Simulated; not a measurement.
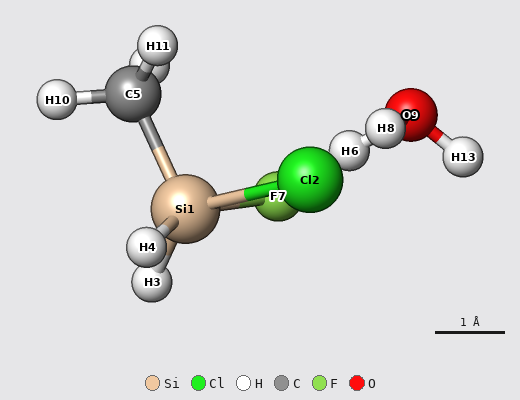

*The starting structure (ball-and-stick view, seen at a tilt; atoms are numbered from 1 in the order of the input).*

Bond lengths as drawn: Cl–Si 2.38 Å, C–H 1.11 Å, C–Si 1.86 Å, F–Si 1.84 Å, H–O 0.98 to 1.12 Å and H–Si 1.52 Å.

Molecular dynamics of CH8ClFOSi (part 1 of 3)

System: CH8ClFOSi.
Method: RKS LDA/def2-SVP.

It belongs to a series of runs on one base structure; here: dynamics from the highest image of the converged band. Figures and captions count atoms from 1; the log counts them from 0 in places.

**The input**
```yaml
crystal:
  periodic: [false, false, false]
  atoms:
    - { symbol: Si, position_ang: [-0.61226, -0.935112, 0.481133] }
    - { symbol: Cl, position_ang: [1.193408, 0.164914, 1.578906] }
    - { symbol: H, position_ang: [-0.935029, -2.255789, -0.188495] }
    - { symbol: H, position_ang: [-0.896865, -1.31346, 1.922614] }
    - { symbol: C, position_ang: [-1.772121, 0.451008, 0.03916] }
    - { symbol: H, position_ang: [1.384043, 0.148331, -1.073608] }
    - { symbol: F, position_ang: [0.524497, -0.736297, -0.946847] }
    - { symbol: H, position_ang: [1.9632, 0.869652, 0.179605] }
    - { symbol: O, position_ang: [2.173042, 0.92359, -0.881565] }
    - { symbol: H, position_ang: [-2.810205, 0.161962, 0.311391] }
    - { symbol: H, position_ang: [-1.509917, 1.362436, 0.616062] }
    - { symbol: H, position_ang: [-1.739052, 0.684233, -1.044732] }
    - { symbol: H, position_ang: [3.037256, 0.474535, -0.993721] }
basis:
  gaussian: { orbitals: def2-SVP }
hamiltonian:
  xc: lda
md:
  timestep: 0.5
  n_steps: 200
  ensemble: nve
  temperature: 100.0
  initial_velocities: maxwell_boltzmann
  seed: 2865
```

Machine: 2 threads of Arm Neoverse V2, 24 GiB of memory available, shared host.

Run as:
```bash
dft run input.yaml --threads 2 --pin off --max-ram 3072MiB --backend cpu --events-out ev --progress --plain --runs-dir out
```

**Log**
```
Engine: dft, aarch64-unknown-linux-gnu
Functional definition: SPW92
  exchange = slater_x
  correlation = pw_c
1304 factors; their error is unknown
mean field evaluation 1: about -26195.7984 eV, gradient 7.2e1 eV
mean field evaluation 2: about -26178.1131 eV, gradient 1.1e2 eV
mean field evaluation 4: about -26206.4385 eV, gradient 7.0e0 eV
mean field evaluation 8: about -26206.5363 eV, gradient 1.8e-1 eV
mean field evaluation 16: about -26206.4652 eV, gradient 1.7e-4 eV
mean field -26206.46518904 eV, -963.0698323170 hartree, gradient 3.7e-5 eV, S^2 0.000000; 0 other end points of the search recorded, 0 dependent functions left out
the calculation of the forces begins
reference -26206.46522353 eV, -963.0698335846 hartree; 31, 31 occupied and 87, 87 virtual orbitals, 1304 factors
md step     0: t =     0.00 fs  T =   100.0 K  F+E_penalty+E_count = -26206.46518904 eV  E_kin = 0.142186 eV  conserved = -26206.32300304 eV  (29 SCF iters)
these checks for a lower state are left out or cut short: starts, cluster_reference, orbital_swaps, neighbouring_geometries, increment
1304 factors; their error is unknown
mean field -26206.46282400 eV, -963.0697454036 hartree, gradient 2.0e-5 eV, S^2 0.000000; 0 other end points of the search recorded, 0 dependent functions left out
the calculation of the forces begins
reference -26206.46285850 eV, -963.0697466715 hartree; 31, 31 occupied and 87, 87 virtual orbitals, 1304 factors
md step     1: t =     0.50 fs  T =    98.4 K  F+E_penalty+E_count = -26206.46282400 eV  E_kin = 0.139852 eV  conserved = -26206.32297221 eV  (30 SCF iters)
[... from here on the SCF iterations and repeated set-up lines of each step are left out, up to the last step ...]
md step     2: t =     1.00 fs  T =    93.9 K  F+E_penalty+E_count = -26206.45633178 eV  E_kin = 0.133461 eV  conserved = -26206.32287128 eV  (30 SCF iters)
md step     3: t =     1.50 fs  T =    87.6 K  F+E_penalty+E_count = -26206.44731969 eV  E_kin = 0.124590 eV  conserved = -26206.32272947 eV  (31 SCF iters)
md step     4: t =     2.00 fs  T =    81.2 K  F+E_penalty+E_count = -26206.43801264 eV  E_kin = 0.115418 eV  conserved = -26206.32259499 eV  (31 SCF iters)
md step     5: t =     2.50 fs  T =    76.0 K  F+E_penalty+E_count = -26206.43051604 eV  E_kin = 0.108002 eV  conserved = -26206.32251380 eV  (31 SCF iters)
md step     6: t =     3.00 fs  T =    72.9 K  F+E_penalty+E_count = -26206.42610109 eV  E_kin = 0.103590 eV  conserved = -26206.32251141 eV  (31 SCF iters)
md step     7: t =     3.50 fs  T =    71.9 K  F+E_penalty+E_count = -26206.42481232 eV  E_kin = 0.102231 eV  conserved = -26206.32258116 eV  (31 SCF iters)
md step     8: t =     4.00 fs  T =    72.4 K  F+E_penalty+E_count = -26206.42557246 eV  E_kin = 0.102885 eV  conserved = -26206.32268751 eV  (30 SCF iters)
md step     9: t =     4.50 fs  T =    73.1 K  F+E_penalty+E_count = -26206.42672237 eV  E_kin = 0.103938 eV  conserved = -26206.32278460 eV  (31 SCF iters)
md step    10: t =     5.00 fs  T =    73.1 K  F+E_penalty+E_count = -26206.42672767 eV  E_kin = 0.103891 eV  conserved = -26206.32283652 eV  (31 SCF iters)
md step    11: t =     5.50 fs  T =    71.7 K  F+E_penalty+E_count = -26206.42474148 eV  E_kin = 0.101911 eV  conserved = -26206.32283006 eV  (30 SCF iters)
md step    12: t =     6.00 fs  T =    69.0 K  F+E_penalty+E_count = -26206.42082364 eV  E_kin = 0.098049 eV  conserved = -26206.32277509 eV  (30 SCF iters)
md step    13: t =     6.50 fs  T =    65.5 K  F+E_penalty+E_count = -26206.41579905 eV  E_kin = 0.093102 eV  conserved = -26206.32269711 eV  (31 SCF iters)
md step    14: t =     7.00 fs  T =    62.1 K  F+E_penalty+E_count = -26206.41087652 eV  E_kin = 0.088254 eV  conserved = -26206.32262270 eV  (31 SCF iters)
md step    15: t =     7.50 fs  T =    59.5 K  F+E_penalty+E_count = -26206.40722044 eV  E_kin = 0.084647 eV  conserved = -26206.32257321 eV  (31 SCF iters)
md step    16: t =     8.00 fs  T =    58.4 K  F+E_penalty+E_count = -26206.40561485 eV  E_kin = 0.083056 eV  conserved = -26206.32255888 eV  (31 SCF iters)
md step    17: t =     8.50 fs  T =    58.9 K  F+E_penalty+E_count = -26206.40629616 eV  E_kin = 0.083716 eV  conserved = -26206.32257973 eV  (30 SCF iters)
md step    18: t =     9.00 fs  T =    60.7 K  F+E_penalty+E_count = -26206.40894487 eV  E_kin = 0.086316 eV  conserved = -26206.32262904 eV  (29 SCF iters)
md step    19: t =     9.50 fs  T =    63.4 K  F+E_penalty+E_count = -26206.41278943 eV  E_kin = 0.090093 eV  conserved = -26206.32269611 eV  (29 SCF iters)
md step    20: t =    10.00 fs  T =    66.1 K  F+E_penalty+E_count = -26206.41678015 eV  E_kin = 0.094013 eV  conserved = -26206.32276730 eV  (30 SCF iters)
md step    21: t =    10.50 fs  T =    68.2 K  F+E_penalty+E_count = -26206.41981243 eV  E_kin = 0.096986 eV  conserved = -26206.32282642 eV  (30 SCF iters)
md step    22: t =    11.00 fs  T =    69.0 K  F+E_penalty+E_count = -26206.42098533 eV  E_kin = 0.098128 eV  conserved = -26206.32285695 eV  (30 SCF iters)
md step    23: t =    11.50 fs  T =    68.2 K  F+E_penalty+E_count = -26206.41985876 eV  E_kin = 0.097012 eV  conserved = -26206.32284676 eV  (31 SCF iters)
md step    24: t =    12.00 fs  T =    66.0 K  F+E_penalty+E_count = -26206.41663312 eV  E_kin = 0.093839 eV  conserved = -26206.32279460 eV  (30 SCF iters)
md step    25: t =    12.50 fs  T =    62.9 K  F+E_penalty+E_count = -26206.41215430 eV  E_kin = 0.089439 eV  conserved = -26206.32271509 eV  (30 SCF iters)
md step    26: t =    13.00 fs  T =    59.8 K  F+E_penalty+E_count = -26206.40768048 eV  E_kin = 0.085045 eV  conserved = -26206.32263568 eV  (31 SCF iters)
md step    27: t =    13.50 fs  T =    57.6 K  F+E_penalty+E_count = -26206.40445362 eV  E_kin = 0.081867 eV  conserved = -26206.32258683 eV  (30 SCF iters)
md step    28: t =    14.00 fs  T =    56.7 K  F+E_penalty+E_count = -26206.40323371 eV  E_kin = 0.080646 eV  conserved = -26206.32258755 eV  (31 SCF iters)
md step    29: t =    14.50 fs  T =    57.2 K  F+E_penalty+E_count = -26206.40400825 eV  E_kin = 0.081372 eV  conserved = -26206.32263639 eV  (31 SCF iters)
md step    30: t =    15.00 fs  T =    58.6 K  F+E_penalty+E_count = -26206.40601399 eV  E_kin = 0.083301 eV  conserved = -26206.32271278 eV  (31 SCF iters)
md step    31: t =    15.50 fs  T =    60.0 K  F+E_penalty+E_count = -26206.40805127 eV  E_kin = 0.085264 eV  conserved = -26206.32278710 eV  (31 SCF iters)
md step    32: t =    16.00 fs  T =    60.6 K  F+E_penalty+E_count = -26206.40893744 eV  E_kin = 0.086104 eV  conserved = -26206.32283377 eV  (31 SCF iters)
md step    33: t =    16.50 fs  T =    59.8 K  F+E_penalty+E_count = -26206.40791001 eV  E_kin = 0.085071 eV  conserved = -26206.32283880 eV  (31 SCF iters)
md step    34: t =    17.00 fs  T =    57.7 K  F+E_penalty+E_count = -26206.40485573 eV  E_kin = 0.082054 eV  conserved = -26206.32280161 eV  (31 SCF iters)
md step    35: t =    17.50 fs  T =    54.6 K  F+E_penalty+E_count = -26206.40032913 eV  E_kin = 0.077597 eV  conserved = -26206.32273217 eV  (31 SCF iters)
md step    36: t =    18.00 fs  T =    51.2 K  F+E_penalty+E_count = -26206.39539262 eV  E_kin = 0.072743 eV  conserved = -26206.32264929 eV  (31 SCF iters)
md step    37: t =    18.50 fs  T =    48.4 K  F+E_penalty+E_count = -26206.39133057 eV  E_kin = 0.068756 eV  conserved = -26206.32257471 eV  (31 SCF iters)
md step    38: t =    19.00 fs  T =    47.0 K  F+E_penalty+E_count = -26206.38931116 eV  E_kin = 0.066783 eV  conserved = -26206.32252796 eV  (29 SCF iters)
md step    39: t =    19.50 fs  T =    47.5 K  F+E_penalty+E_count = -26206.39006964 eV  E_kin = 0.067547 eV  conserved = -26206.32252295 eV  (30 SCF iters)
md step    40: t =    20.00 fs  T =    50.0 K  F+E_penalty+E_count = -26206.39368179 eV  E_kin = 0.071117 eV  conserved = -26206.32256475 eV  (31 SCF iters)
md step    41: t =    20.50 fs  T =    54.0 K  F+E_penalty+E_count = -26206.39948656 eV  E_kin = 0.076840 eV  conserved = -26206.32264676 eV  (31 SCF iters)
md step    42: t =    21.00 fs  T =    58.7 K  F+E_penalty+E_count = -26206.40619645 eV  E_kin = 0.083445 eV  conserved = -26206.32275115 eV  (31 SCF iters)
md step    43: t =    21.50 fs  T =    62.8 K  F+E_penalty+E_count = -26206.41219203 eV  E_kin = 0.089343 eV  conserved = -26206.32284918 eV  (31 SCF iters)
md step    44: t =    22.00 fs  T =    65.4 K  F+E_penalty+E_count = -26206.41596114 eV  E_kin = 0.093050 eV  conserved = -26206.32291138 eV  (31 SCF iters)
md step    45: t =    22.50 fs  T =    65.9 K  F+E_penalty+E_count = -26206.41656470 eV  E_kin = 0.093650 eV  conserved = -26206.32291497 eV  (31 SCF iters)
md step    46: t =    23.00 fs  T =    64.1 K  F+E_penalty+E_count = -26206.41398531 eV  E_kin = 0.091130 eV  conserved = -26206.32285520 eV  (31 SCF iters)
md step    47: t =    23.50 fs  T =    60.8 K  F+E_penalty+E_count = -26206.40919444 eV  E_kin = 0.086445 eV  conserved = -26206.32274930 eV  (31 SCF iters)
md step    48: t =    24.00 fs  T =    57.1 K  F+E_penalty+E_count = -26206.40386023 eV  E_kin = 0.081224 eV  conserved = -26206.32263637 eV  (31 SCF iters)
md step    49: t =    24.50 fs  T =    54.3 K  F+E_penalty+E_count = -26206.39974651 eV  E_kin = 0.077186 eV  conserved = -26206.32256011 eV  (30 SCF iters)
md step    50: t =    25.00 fs  T =    53.1 K  F+E_penalty+E_count = -26206.39804001 eV  E_kin = 0.075490 eV  conserved = -26206.32254992 eV  (31 SCF iters)
md step    51: t =    25.50 fs  T =    53.7 K  F+E_penalty+E_count = -26206.39890197 eV  E_kin = 0.076295 eV  conserved = -26206.32260647 eV  (31 SCF iters)
md step    52: t =    26.00 fs  T =    55.4 K  F+E_penalty+E_count = -26206.40145627 eV  E_kin = 0.078754 eV  conserved = -26206.32270216 eV  (31 SCF iters)
md step    53: t =    26.50 fs  T =    57.3 K  F+E_penalty+E_count = -26206.40420799 eV  E_kin = 0.081412 eV  conserved = -26206.32279600 eV  (29 SCF iters)
md step    54: t =    27.00 fs  T =    58.3 K  F+E_penalty+E_count = -26206.40567664 eV  E_kin = 0.082825 eV  conserved = -26206.32285199 eV  (30 SCF iters)
md step    55: t =    27.50 fs  T =    57.7 K  F+E_penalty+E_count = -26206.40495912 eV  E_kin = 0.082107 eV  conserved = -26206.32285234 eV  (30 SCF iters)
md step    56: t =    28.00 fs  T =    55.7 K  F+E_penalty+E_count = -26206.40201552 eV  E_kin = 0.079215 eV  conserved = -26206.32280074 eV  (31 SCF iters)
md step    57: t =    28.50 fs  T =    52.7 K  F+E_penalty+E_count = -26206.39762351 eV  E_kin = 0.074907 eV  conserved = -26206.32271682 eV  (29 SCF iters)
md step    58: t =    29.00 fs  T =    49.5 K  F+E_penalty+E_count = -26206.39307859 eV  E_kin = 0.070451 eV  conserved = -26206.32262719 eV  (31 SCF iters)
md step    59: t =    29.50 fs  T =    47.3 K  F+E_penalty+E_count = -26206.38977738 eV  E_kin = 0.067220 eV  conserved = -26206.32255693 eV  (31 SCF iters)
md step    60: t =    30.00 fs  T =    46.6 K  F+E_penalty+E_count = -26206.38881880 eV  E_kin = 0.066295 eV  conserved = -26206.32252393 eV  (31 SCF iters)
md step    61: t =    30.50 fs  T =    48.0 K  F+E_penalty+E_count = -26206.39071912 eV  E_kin = 0.068184 eV  conserved = -26206.32253536 eV  (31 SCF iters)
md step    62: t =    31.00 fs  T =    51.1 K  F+E_penalty+E_count = -26206.39529483 eV  E_kin = 0.072707 eV  conserved = -26206.32258762 eV  (31 SCF iters)
md step    63: t =    31.50 fs  T =    55.6 K  F+E_penalty+E_count = -26206.40172141 eV  E_kin = 0.079054 eV  conserved = -26206.32266726 eV  (31 SCF iters)
md step    64: t =    32.00 fs  T =    60.5 K  F+E_penalty+E_count = -26206.40874731 eV  E_kin = 0.085993 eV  conserved = -26206.32275437 eV  (30 SCF iters)
md step    65: t =    32.50 fs  T =    64.8 K  F+E_penalty+E_count = -26206.41501191 eV  E_kin = 0.092185 eV  conserved = -26206.32282674 eV  (31 SCF iters)
md step    66: t =    33.00 fs  T =    67.9 K  F+E_penalty+E_count = -26206.41939843 eV  E_kin = 0.096535 eV  conserved = -26206.32286392 eV  (31 SCF iters)
md step    67: t =    33.50 fs  T =    69.3 K  F+E_penalty+E_count = -26206.42134449 eV  E_kin = 0.098490 eV  conserved = -26206.32285469 eV  (31 SCF iters)
md step    68: t =    34.00 fs  T =    69.1 K  F+E_penalty+E_count = -26206.42101925 eV  E_kin = 0.098219 eV  conserved = -26206.32280061 eV  (31 SCF iters)
md step    69: t =    34.50 fs  T =    67.9 K  F+E_penalty+E_count = -26206.41929821 eV  E_kin = 0.096581 eV  conserved = -26206.32271677 eV  (31 SCF iters)
md step    70: t =    35.00 fs  T =    66.7 K  F+E_penalty+E_count = -26206.41751021 eV  E_kin = 0.094879 eV  conserved = -26206.32263101 eV  (31 SCF iters)
md step    71: t =    35.50 fs  T =    66.4 K  F+E_penalty+E_count = -26206.41700223 eV  E_kin = 0.094428 eV  conserved = -26206.32257390 eV  (30 SCF iters)
md step    72: t =    36.00 fs  T =    67.6 K  F+E_penalty+E_count = -26206.41866907 eV  E_kin = 0.096103 eV  conserved = -26206.32256623 eV  (31 SCF iters)
md step    73: t =    36.50 fs  T =    70.3 K  F+E_penalty+E_count = -26206.42263521 eV  E_kin = 0.100025 eV  conserved = -26206.32260976 eV  (31 SCF iters)
md step    74: t =    37.00 fs  T =    74.2 K  F+E_penalty+E_count = -26206.42822460 eV  E_kin = 0.105537 eV  conserved = -26206.32268768 eV  (31 SCF iters)
md step    75: t =    37.50 fs  T =    78.4 K  F+E_penalty+E_count = -26206.43421876 eV  E_kin = 0.111446 eV  conserved = -26206.32277245 eV  (31 SCF iters)
md step    76: t =    38.00 fs  T =    81.9 K  F+E_penalty+E_count = -26206.43927940 eV  E_kin = 0.116442 eV  conserved = -26206.32283777 eV  (30 SCF iters)
md step    77: t =    38.50 fs  T =    84.0 K  F+E_penalty+E_count = -26206.44235993 eV  E_kin = 0.119493 eV  conserved = -26206.32286682 eV  (31 SCF iters)
md step    78: t =    39.00 fs  T =    84.5 K  F+E_penalty+E_count = -26206.44297673 eV  E_kin = 0.120121 eV  conserved = -26206.32285531 eV  (31 SCF iters)
md step    79: t =    39.50 fs  T =    83.3 K  F+E_penalty+E_count = -26206.44129210 eV  E_kin = 0.118484 eV  conserved = -26206.32280787 eV  (31 SCF iters)
md step    80: t =    40.00 fs  T =    81.1 K  F+E_penalty+E_count = -26206.43803828 eV  E_kin = 0.115301 eV  conserved = -26206.32273715 eV  (31 SCF iters)
md step    81: t =    40.50 fs  T =    78.5 K  F+E_penalty+E_count = -26206.43432425 eV  E_kin = 0.111665 eV  conserved = -26206.32265890 eV  (31 SCF iters)
md step    82: t =    41.00 fs  T =    76.5 K  F+E_penalty+E_count = -26206.43138111 eV  E_kin = 0.108790 eV  conserved = -26206.32259084 eV  (31 SCF iters)
md step    83: t =    41.50 fs  T =    75.8 K  F+E_penalty+E_count = -26206.43027980 eV  E_kin = 0.107730 eV  conserved = -26206.32254976 eV  (31 SCF iters)
md step    84: t =    42.00 fs  T =    76.7 K  F+E_penalty+E_count = -26206.43166376 eV  E_kin = 0.109116 eV  conserved = -26206.32254814 eV  (31 SCF iters)
md step    85: t =    42.50 fs  T =    79.4 K  F+E_penalty+E_count = -26206.43555196 eV  E_kin = 0.112962 eV  conserved = -26206.32259043 eV  (31 SCF iters)
md step    86: t =    43.00 fs  T =    83.4 K  F+E_penalty+E_count = -26206.44127870 eV  E_kin = 0.118610 eV  conserved = -26206.32266851 eV  (31 SCF iters)
md step    87: t =    43.50 fs  T =    87.8 K  F+E_penalty+E_count = -26206.44762878 eV  E_kin = 0.124868 eV  conserved = -26206.32276122 eV  (31 SCF iters)
md step    88: t =    44.00 fs  T =    91.7 K  F+E_penalty+E_count = -26206.45317169 eV  E_kin = 0.130332 eV  conserved = -26206.32283954 eV  (31 SCF iters)
md step    89: t =    44.50 fs  T =    94.1 K  F+E_penalty+E_count = -26206.45671548 eV  E_kin = 0.133839 eV  conserved = -26206.32287601 eV  (31 SCF iters)
md step    90: t =    45.00 fs  T =    94.9 K  F+E_penalty+E_count = -26206.45772851 eV  E_kin = 0.134872 eV  conserved = -26206.32285627 eV  (31 SCF iters)
md step    91: t =    45.50 fs  T =    94.1 K  F+E_penalty+E_count = -26206.45655364 eV  E_kin = 0.133767 eV  conserved = -26206.32278676 eV  (31 SCF iters)
md step    92: t =    46.00 fs  T =    92.6 K  F+E_penalty+E_count = -26206.45430034 eV  E_kin = 0.131606 eV  conserved = -26206.32269407 eV  (31 SCF iters)
md step    93: t =    46.50 fs  T =    91.3 K  F+E_penalty+E_count = -26206.45242966 eV  E_kin = 0.129815 eV  conserved = -26206.32261458 eV  (30 SCF iters)
md step    94: t =    47.00 fs  T =    91.2 K  F+E_penalty+E_count = -26206.45219088 eV  E_kin = 0.129612 eV  conserved = -26206.32257879 eV  (31 SCF iters)
md step    95: t =    47.50 fs  T =    92.5 K  F+E_penalty+E_count = -26206.45414656 eV  E_kin = 0.131547 eV  conserved = -26206.32259919 eV  (31 SCF iters)
md step    96: t =    48.00 fs  T =    95.2 K  F+E_penalty+E_count = -26206.45797942 eV  E_kin = 0.135315 eV  conserved = -26206.32266464 eV  (30 SCF iters)
md step    97: t =    48.50 fs  T =    98.4 K  F+E_penalty+E_count = -26206.46265155 eV  E_kin = 0.139902 eV  conserved = -26206.32274971 eV  (30 SCF iters)
md step    98: t =    49.00 fs  T =   101.3 K  F+E_penalty+E_count = -26206.46681491 eV  E_kin = 0.143993 eV  conserved = -26206.32282208 eV  (30 SCF iters)
md step    99: t =    49.50 fs  T =   103.0 K  F+E_penalty+E_count = -26206.46931019 eV  E_kin = 0.146453 eV  conserved = -26206.32285672 eV  (30 SCF iters)
md step   100: t =    50.00 fs  T =   103.2 K  F+E_penalty+E_count = -26206.46956327 eV  E_kin = 0.146720 eV  conserved = -26206.32284278 eV  (31 SCF iters)
md step   101: t =    50.50 fs  T =   102.0 K  F+E_penalty+E_count = -26206.46776213 eV  E_kin = 0.144976 eV  conserved = -26206.32278615 eV  (30 SCF iters)
md step   102: t =    51.00 fs  T =    99.9 K  F+E_penalty+E_count = -26206.46477446 eV  E_kin = 0.142069 eV  conserved = -26206.32270509 eV  (29 SCF iters)
md step   103: t =    51.50 fs  T =    97.9 K  F+E_penalty+E_count = -26206.46185710 eV  E_kin = 0.139232 eV  conserved = -26206.32262493 eV  (29 SCF iters)
md step   104: t =    52.00 fs  T =    96.8 K  F+E_penalty+E_count = -26206.46026046 eV  E_kin = 0.137691 eV  conserved = -26206.32256896 eV  (31 SCF iters)
md step   105: t =    52.50 fs  T =    97.3 K  F+E_penalty+E_count = -26206.46086348 eV  E_kin = 0.138312 eV  conserved = -26206.32255158 eV  (30 SCF iters)
```

Run time: the LDA/def2-SVP dynamics run behind this (13 atoms in its input) took 4.5 min on 2 threads of Arm Neoverse V2. The machine was shared, so the time is rough. The program was a development build.
